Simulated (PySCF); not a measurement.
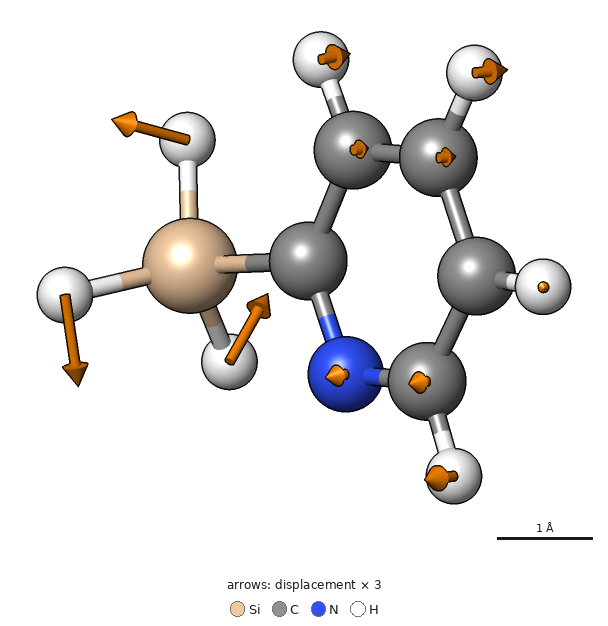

A relaxation of C5H7NSi. The starting structure is drawn; orange arrows show the displacements, 3 times their true length. The two geometries are superimposed by the best rigid fit.

Style: ball-and-stick. Shown from a free direction.

The start comes from GFN2-xTB.

Computed with PBE0-D3(BJ)/def2-SVP geometry optimisation, gas phase (PySCF 2.14.0, density-fitted response routines). 

What happened in the run?

Answer. The atom that moves furthest after the best rigid fit is an H atom (0.34 Å). Largest moves by element: H 0.34 Å, N 0.10 Å, C 0.10 Å, Si 0.01 Å. Among the contacts that change: H–Si 1.459 → 1.492 Å, C–H 1.083 → 1.096 Å, C–N 1.331 → 1.343 Å, C–C 1.387 → 1.397 Å. After 8 geometry steps the energy has fallen by 6.52 kJ/mol. Largest force component: 0.7 eV/Å at the start, 0.004 eV/Å at the end.

Time and hardware: the PBE0-D3(BJ)/def2-SVP geometry optimisation behind this (14 atoms in its input) took 66 s of wall time on one thread (processor not recorded).
